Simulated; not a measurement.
# Mg + ClH (MgHCl): an exchange reaction of three atoms

How does the energy of Mg + ClH (the system Mg + ClH) change over two coordinates at once? A grid of runs gives the map.

Computed with an electronic-structure code. Level: RKS wB97X-V/def2-SVPD.

### Step 1. Reference: Mg by itself

Input file input.yaml:

```yaml
crystal:
  periodic: [false, false, false]
  atoms:
    - { symbol: Mg, position_ang: [0.0, 0.0, 0.0] }
basis:
  gaussian: { orbitals: def2-SVPD }
hamiltonian:
  xc: { name: wB97X-V }
```

On the command line:

```
$ dft run input.yaml --threads 1 --pin off --max-ram 2560MiB --backend cpu --events-out ev --progress --plain --runs-dir out
```

The log of the run:

```text
Warning: RAYON_NUM_THREADS=1 ignored (pool sized by the plan → 1); use --threads N
Engine: dft, x86_64-unknown-linux-gnu
Functional definition: wB97X-V
  parameter omega = 0.3/bohr
  parameter cx = 0.167
  parameter cx1 = 0.603
  parameter cx2 = 1.194
  parameter css0 = 0.556
  parameter css1 = -0.257
  parameter cos0 = 1.219
  parameter cos1 = -1.850
  parameter b = 6.0
  parameter c = 0.01
  exchange = spin_sum(e_x_unif_sr(omega)*poly(b97_u_x, 1 - cx, cx1, cx2)) + cx*exact_x_sr(omega) + exact_x_lr(omega)
  correlation = spin_sum(e_c_pw_same_spin*poly(b97_u_same, css0, css1))
      + integral(e_c_pw_opposite_spin*poly(b97_u_opposite, cos0, cos1)) + vv10(b, c)
161 factors; their error is unknown
63 factors; integrals over basis functions are off by at most 1.2e-4 eV
mean field evaluation 1: about -5441.0669 eV, gradient 4.3e-1 eV
mean field evaluation 2: about -5441.0669 eV, gradient 4.3e-1 eV
mean field evaluation 4: about -5441.0693 eV, gradient 3.3e-2 eV
mean field evaluation 8: about -5441.1034 eV, gradient 1.6e-5 eV
mean field -5441.10341087 eV, -199.9568622372 hartree, gradient 1.6e-5 eV, S^2 0.000000; 0 other end points of the search recorded, 0 dependent functions left out
reference -5441.10340953 eV, -199.9568621878 hartree; 6, 6 occupied and 15, 15 virtual orbitals, 161 factors
Total energy: -5441.10340953 eV, -199.9568621878 hartree
```

Wall time 0.9 s (1 thread of Intel Xeon Platinum 8488C (Sapphire Rapids), shared host); peak memory 0.11 GiB.

### Step 2. The part HCl alone

Input file input.yaml:

```yaml
crystal:
  periodic: [false, false, false]
  atoms:
    - { symbol: Cl, position_ang: [0.0, 0.0, 0.0] }
    - { symbol: H, position_ang: [1.33, 0.0, 0.0] }
basis:
  gaussian: { orbitals: def2-SVPD }
hamiltonian:
  xc: { name: wB97X-V }
output:
  forces: true
relax:
  f_tol: 0.003
  max_steps: 120
```

On the command line:

```
$ dft run input.yaml --threads 1 --pin off --max-ram 2560MiB --backend cpu --events-out ev --progress --plain --runs-dir out
```

The log of the run, cut to the lines that bear on the results:

```text
Warning: RAYON_NUM_THREADS=1 ignored (pool sized by the plan → 1); use --threads N
[...]
Functional definition: wB97X-V
[...]
      + integral(e_c_pw_opposite_spin*poly(b97_u_opposite, cos0, cos1)) + vv10(b, c)
347 factors; integrals over basis functions are off by at most 2.0e-4 eV
128 factors; integrals over basis functions are off by at most 2.2e-6 eV
[...]
mean field -12533.45237156 eV, -460.5958791757 hartree, gradient 8.3e-6 eV, S^2 0.000000; 0 other end points of the search recorded, 0 dependent functions left out
[...]
reference -12533.45236977 eV, -460.5958791098 hartree; 9, 9 occupied and 26, 26 virtual orbitals, 347 factors
relax step   1: F+E_penalty+E_count = -12533.45237156 eV  Δ(F+E_penalty+E_count) = +0.000e0 eV  max|allowed force component| = 1.293e0 eV/Å  Δτ_max = 0.0000 Å  (22 SCF iters, accepted)
[...]
relax step   4: F+E_penalty+E_count = -12533.48192404 eV  Δ(F+E_penalty+E_count) = -1.372e-5 eV  max|allowed force component| = 1.659e-2 eV/Å  Δτ_max = 0.0008 Å  (17 SCF iters, accepted)
[...]
relax step   5: F+E_penalty+E_count = -12533.48192821 eV  Δ(F+E_penalty+E_count) = -4.169e-6 eV  max|allowed force component| = 1.135e-6 eV/Å  Δτ_max = 0.0003 Å  (17 SCF iters, accepted)
347 factors; integrals over basis functions are off by at most 1.6e-4 eV
128 factors; integrals over basis functions are off by at most 2.0e-6 eV
mean field -12533.48192821 eV, -460.5969653626 hartree, gradient 8.0e-6 eV, S^2 0.000000; 1 other end points of the search recorded, 0 dependent functions left out
[...]
reference -12533.48192641 eV, -460.5969652965 hartree; 9, 9 occupied and 26, 26 virtual orbitals, 347 factors
Total energy: -12533.48192641 eV, -460.5969652965 hartree
Atom 0 at     0.021983    -0.000000     0.000000 Å, force    -0.000001    -0.000000     0.000000 eV/Å
Atom 1 at     1.308017     0.000000    -0.000000 Å, force     0.000001    -0.000000     0.000000 eV/Å
Dipole moment:     0.247548     0.000000    -0.000000 e Å
```

Wall time 5.6 s (1 thread of Intel Xeon Platinum 8488C (Sapphire Rapids), shared host); peak memory 0.11 GiB.

The steps of the relaxation:

```
step  energy from step 1 (eV)  largest force component (eV/Å)
   1                   0.0000                          1.2931
   2                  -0.0258                          0.4880
   3                  -0.0295                          0.0344
   4                  -0.0296                          0.0166
   5                  -0.0296                          0.0000
```

The bond:

```
  bond  before (Å)  after (Å)  change (Å)
Cl1–H2       1.330      1.286      -0.044
```

### Step 3. Plan of the scan

First coordinate, distance Mg1–Cl2: 13 values from 1.944 to 3.544 Å. Second coordinate, distance Cl2–H3: 13 values from 1.064 to 2.664 Å.

Nothing else is relaxed (the angle Mg1–Cl2–H3 is fixed at 180 degrees). Energies count from Mg far from the relaxed ClH (each part in its own basis). Points are written as (first, second).

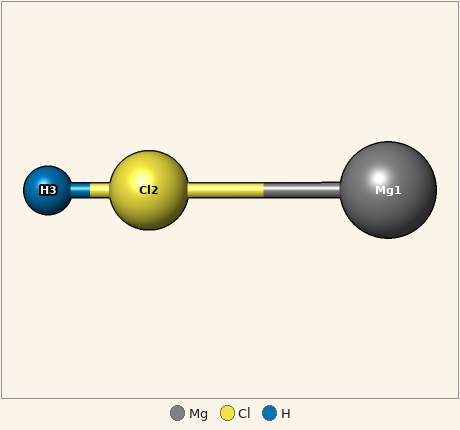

The geometry at (2.888 Å, 1.220 Å).

Below, 3 of the grid's runs; all are launched alike.

### Step 4. Grid point (2.888 Å, 1.220 Å)

Input file input.yaml:

```yaml
crystal:
  periodic: [false, false, false]
  atoms:
    - { symbol: Mg, position_ang: [-2.888, 0.0, 0.0] }
    - { symbol: Cl, position_ang: [0.0, 0.0, 0.0] }
    - { symbol: H, position_ang: [1.22, 0.0, 0.0] }
basis:
  gaussian: { orbitals: def2-SVPD }
hamiltonian:
  xc: { name: wB97X-V }
output:
  forces: true
```

On the command line:

```
$ dft run input.yaml --threads 1 --pin off --max-ram 2560MiB --backend cpu --events-out ev --progress --plain --runs-dir out
```

The log of the run, cut to the lines that bear on the results:

```text
Warning: RAYON_NUM_THREADS=1 ignored (pool sized by the plan → 1); use --threads N
[...]
Functional definition: wB97X-V
[...]
      + integral(e_c_pw_opposite_spin*poly(b97_u_opposite, cos0, cos1)) + vv10(b, c)
483 factors; integrals over basis functions are off by at most 7.0e-4 eV
216 factors; integrals over basis functions are off by at most 3.5e-5 eV
[...]
mean field -17974.28319065 eV, -660.5427238497 hartree, gradient 2.8e-5 eV, S^2 0.000000; 0 other end points of the search recorded, 0 dependent functions left out
[...]
reference -17974.28318864 eV, -660.5427237758 hartree; 15, 15 occupied and 41, 41 virtual orbitals, 483 factors
Total energy: -17974.28318864 eV, -660.5427237758 hartree
Atom 0 at    -2.888000     0.000000     0.000000 Å, force    -0.668764    -0.000000    -0.000000 eV/Å
Atom 1 at     0.000000     0.000000     0.000000 Å, force    -2.269942     0.000000    -0.000000 eV/Å
Atom 2 at     1.220000     0.000000     0.000000 Å, force     2.938705     0.000000     0.000000 eV/Å
Dipole moment:     0.480595    -0.000000     0.000000 e Å
```

Wall time 3 s (1 thread of Intel Xeon Platinum 8488C (Sapphire Rapids), shared host); peak memory 0.15 GiB.

Energy on the map's scale: 29 kJ/mol.

### Step 5. The run at (3.544 Å, 1.328 Å)

Input file input.yaml:

```yaml
crystal:
  periodic: [false, false, false]
  atoms:
    - { symbol: Mg, position_ang: [-3.544, 0.0, 0.0] }
    - { symbol: Cl, position_ang: [0.0, 0.0, 0.0] }
    - { symbol: H, position_ang: [1.328, 0.0, 0.0] }
basis:
  gaussian: { orbitals: def2-SVPD }
hamiltonian:
  xc: { name: wB97X-V }
output:
  forces: true
```

On the command line:

```
$ dft run input.yaml --threads 1 --pin off --max-ram 2560MiB --backend cpu --events-out ev --progress --plain --runs-dir out
```

The log of the run, cut to the lines that bear on the results:

```text
Warning: RAYON_NUM_THREADS=1 ignored (pool sized by the plan → 1); use --threads N
[...]
Functional definition: wB97X-V
[...]
      + integral(e_c_pw_opposite_spin*poly(b97_u_opposite, cos0, cos1)) + vv10(b, c)
481 factors; integrals over basis functions are off by at most 1.3e-3 eV
216 factors; integrals over basis functions are off by at most 3.4e-5 eV
[...]
mean field -17974.56016685 eV, -660.5529025372 hartree, gradient 1.3e-5 eV, S^2 0.000000; 0 other end points of the search recorded, 0 dependent functions left out
[...]
reference -17974.56016476 eV, -660.5529024604 hartree; 15, 15 occupied and 41, 41 virtual orbitals, 481 factors
Total energy: -17974.56016476 eV, -660.5529024604 hartree
Atom 0 at    -3.544000     0.000000     0.000000 Å, force    -0.087634    -0.000000     0.000000 eV/Å
Atom 1 at     0.000000     0.000000     0.000000 Å, force     1.212176    -0.000000    -0.000000 eV/Å
Atom 2 at     1.328000     0.000000     0.000000 Å, force    -1.124541    -0.000000     0.000000 eV/Å
Dipole moment:     0.314491     0.000000     0.000000 e Å
```

Run time: 2.9 s. Hardware: 1 thread of Intel Xeon Platinum 8488C (Sapphire Rapids), shared host; peak memory 0.15 GiB.

On the map this point reads 2.4 kJ/mol.

### Step 6. Point (2.738 Å, 2.008 Å)

Input file input.yaml:

```yaml
crystal:
  periodic: [false, false, false]
  atoms:
    - { symbol: Mg, position_ang: [-2.738, 0.0, 0.0] }
    - { symbol: Cl, position_ang: [0.0, 0.0, 0.0] }
    - { symbol: H, position_ang: [2.008, 0.0, 0.0] }
basis:
  gaussian: { orbitals: def2-SVPD }
hamiltonian:
  xc: { name: wB97X-V }
output:
  forces: true
```

On the command line:

```
$ dft run input.yaml --threads 1 --pin off --max-ram 2560MiB --backend cpu --events-out ev --progress --plain --runs-dir out
```

The log of the run, cut to the lines that bear on the results:

```text
Warning: RAYON_NUM_THREADS=1 ignored (pool sized by the plan → 1); use --threads N
[...]
Functional definition: wB97X-V
[...]
      + integral(e_c_pw_opposite_spin*poly(b97_u_opposite, cos0, cos1)) + vv10(b, c)
479 factors; integrals over basis functions are off by at most 8.7e-4 eV
216 factors; integrals over basis functions are off by at most 3.2e-5 eV
[...]
mean field -17972.08650684 eV, -660.4619972086 hartree, gradient 4.1e-5 eV, S^2 0.000000; 0 other end points of the search recorded, 0 dependent functions left out
[...]
reference -17972.08650486 eV, -660.4619971359 hartree; 15, 15 occupied and 41, 41 virtual orbitals, 479 factors
Total energy: -17972.08650486 eV, -660.4619971359 hartree
Atom 0 at    -2.738000     0.000000     0.000000 Å, force     0.392524     0.000000    -0.000000 eV/Å
Atom 1 at     0.000000     0.000000     0.000000 Å, force     2.687774    -0.000000    -0.000000 eV/Å
Atom 2 at     2.008000     0.000000     0.000000 Å, force    -3.080298    -0.000000     0.000000 eV/Å
Dipole moment:    -0.361431     0.000000    -0.000000 e Å
```

It took 3.5 s on 1 thread of Intel Xeon Platinum 8488C (Sapphire Rapids), shared host; peak memory 0.15 GiB.

That is 241 kJ/mol from the zero.

### Step 7. The map

169 points were computed. Energies in kJ/mol, from Mg far from the relaxed ClH (each part in its own basis):

```csv
"distance Cl2–H3 (Å) ↓, distance Mg1–Cl2 (Å) →",1.944,2.007,2.100,2.208,2.328,2.457,2.594,2.738,2.888,3.045,3.206,3.373,3.544
2.664,406,378,352,339,339,349,364,383,403,421,438,454,467
2.493,392,363,335,321,319,326,339,355,372,388,403,416,427
2.326,378,347,317,300,295,299,309,322,336,349,361,372,381
2.165,362,330,298,278,269,269,275,284,294,305,314,322,329
2.008,345,311,276,252,239,235,236,241,247,254,260,265,270
1.858,328,291,252,224,206,197,193,193,195,198,201,204,206
1.714,309,269,226,193,170,156,147,143,140,140,140,140,141
1.577,289,247,200,162,134,115,102,93,87,83,81,80,80
1.448,274,229,178,136,104,81,64,52,43,37,34,31,30
1.328,272,225,171,126,91,64,45,30,20,13,8,4,2
1.220,294,246,191,144,107,78,57,41,29,21,15,11,9
1.127,351,303,247,199,160,130,108,91,78,69,63,59,56
1.064,423,374,318,269,230,199,176,159,146,136,130,125,122
```

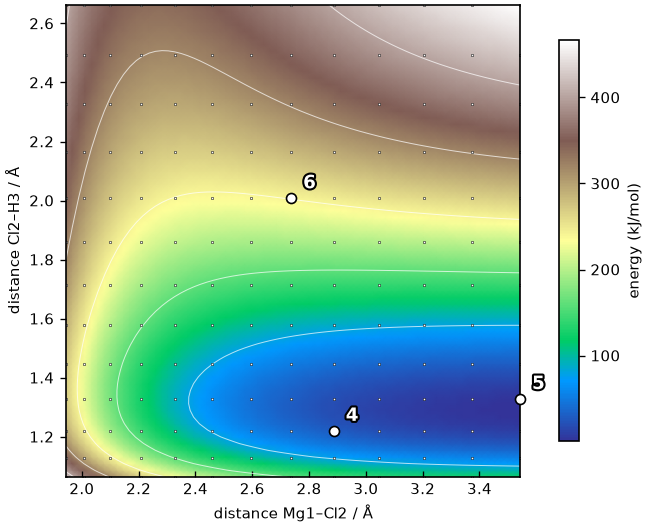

The map; numbers mark the steps of this session that print a point's run. Drawn: a smooth colour map, dots at the grid points. Between grid points the surface is interpolated.

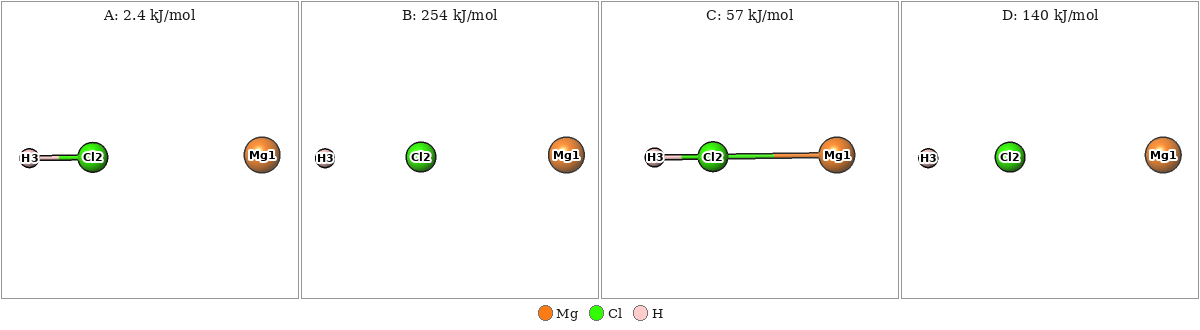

Structures on the grid, at one scale: A at (3.544 Å, 1.328 Å); B at (3.045 Å, 2.008 Å); C at (2.594 Å, 1.220 Å); D at (3.206 Å, 1.714 Å).

On the same grid, largest force on an atom (eV/Å):

| distance Cl2–H3 (Å) ↓, distance Mg1–Cl2 (Å) → | 1.944 | 2.007 | 2.100 | 2.208 | 2.328 | 2.457 | 2.594 | 2.738 | 2.888 | 3.045 | 3.206 | 3.373 | 3.544 |
| --- | --- | --- | --- | --- | --- | --- | --- | --- | --- | --- | --- | --- | --- |
| 2.664 | 6.5 | 4.8 | 2.9 | 1.6 | 1.1 | 1.3 | 1.4 | 1.6 | 1.7 | 1.8 | 2.0 | 2.1 | 2.2 |
| 2.493 | 6.7 | 5.0 | 3.2 | 1.9 | 1.3 | 1.5 | 1.7 | 1.9 | 2.0 | 2.2 | 2.4 | 2.5 | 2.6 |
| 2.326 | 6.9 | 5.3 | 3.6 | 2.3 | 1.6 | 1.8 | 2.0 | 2.2 | 2.4 | 2.6 | 2.8 | 3.0 | 3.1 |
| 2.165 | 7.3 | 5.7 | 4.0 | 2.8 | 2.1 | 2.1 | 2.4 | 2.6 | 2.9 | 3.1 | 3.3 | 3.5 | 3.6 |
| 2.008 | 7.7 | 6.2 | 4.6 | 3.5 | 2.8 | 2.5 | 2.8 | 3.1 | 3.4 | 3.6 | 3.8 | 4.0 | 4.2 |
| 1.858 | 8.3 | 6.8 | 5.2 | 4.1 | 3.5 | 3.3 | 3.3 | 3.5 | 3.8 | 4.1 | 4.3 | 4.4 | 4.6 |
| 1.714 | 8.8 | 7.4 | 5.9 | 4.8 | 4.2 | 3.9 | 3.9 | 4.0 | 4.2 | 4.3 | 4.5 | 4.6 | 4.7 |
| 1.577 | 9.3 | 7.8 | 6.3 | 5.3 | 4.6 | 4.3 | 4.2 | 4.2 | 4.2 | 4.3 | 4.3 | 4.4 | 4.5 |
| 1.448 | 9.2 | 7.7 | 6.2 | 5.0 | 4.3 | 3.8 | 3.6 | 3.5 | 3.4 | 3.4 | 3.4 | 3.4 | 3.4 |
| 1.328 | 8.6 | 6.9 | 5.1 | 3.6 | 2.6 | 2.1 | 1.7 | 1.5 | 1.4 | 1.3 | 1.3 | 1.2 | 1.2 |
| 1.220 | 8.7 | 7.1 | 5.3 | 3.8 | 3.5 | 3.3 | 3.2 | 3.0 | 2.9 | 2.9 | 2.8 | 2.7 | 2.7 |
| 1.127 | 9.2 | 9.2 | 9.1 | 9.0 | 8.9 | 8.7 | 8.6 | 8.5 | 8.4 | 8.4 | 8.3 | 8.3 | 8.3 |
| 1.064 | 14.6 | 14.6 | 14.5 | 14.5 | 14.4 | 14.3 | 14.2 | 14.1 | 14.0 | 14.0 | 13.9 | 13.9 | 13.9 |

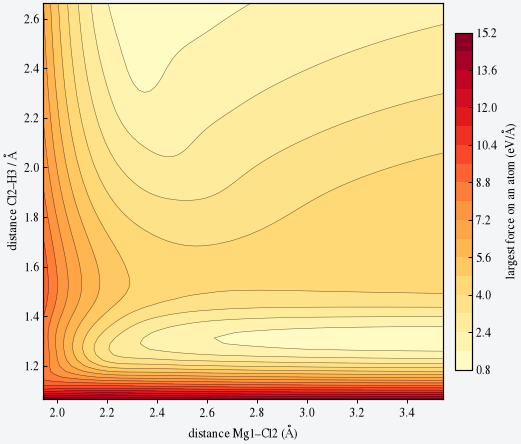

The largest force on an atom over the grid. In the figure: filled contours.

### Step 8. Summary of results

| quantity | value |
| --- | --- |
| lowest point | (3.544 Å, 1.328 Å), 2.4 kJ/mol |
| highest computed point | (3.544 Å, 2.664 Å), 464 kJ/mol above the lowest |
| largest force on an atom (eV/Å) | 1.1 at (2.328 Å, 2.664 Å) to 14.6 at (1.944 Å, 1.064 Å); 1.2 at the lowest point |
| time for the whole task | 10 min on 1 thread, shared host |

The lowest computed point is at (3.544 Å, 1.328 Å), 2.4 kJ/mol from Mg far from the relaxed ClH (each part in its own basis). It lies at the edge of the scanned range, so the true minimum may lie outside. The highest computed point, (3.544 Å, 2.664 Å), lies 464 kJ/mol above the lowest. The reference is spin-restricted, so regions with a bond pulled apart lie too high.
